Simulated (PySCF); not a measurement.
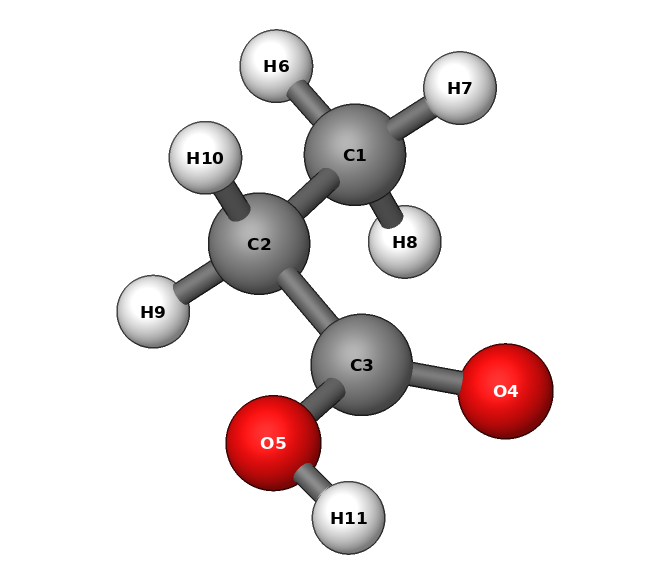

The geometry was computed by an optimisation with PBE0-D3(BJ)/def2-SVP. No frequency run is at hand to confirm it as a minimum. Method: GIAO PBE0/def2-TZVP NMR shielding, non-relativistic, gas phase (PySCF 2.14.0). Principal shieldings σ11 ≤ σ22 ≤ σ33, span Ω = σ33 − σ11, skew κ = 3(σiso − σ22)/Ω.

> Which O atom has the most anisotropic shielding?

O4, with a span of 633 ppm.

Give the shielding tensors of the O atoms.

```json
{"atom": "O4", "σ11": "−349.2", "σ22": "−197.1", "σ33": "283.5", "σiso": "−87.6", "Ω": "632.6", "κ": "0.52"}
{"atom": "O5", "σ11": "−26.1", "σ22": "142.7", "σ33": "267.7", "σiso": "128.1", "Ω": "293.8", "κ": "−0.15"}
```

Shieldings and span in ppm.

Time and hardware: the PBE0/def2-TZVP NMR shielding run behind this (11 atoms in its input) took 17 s (wall time) on one thread (processor not recorded).
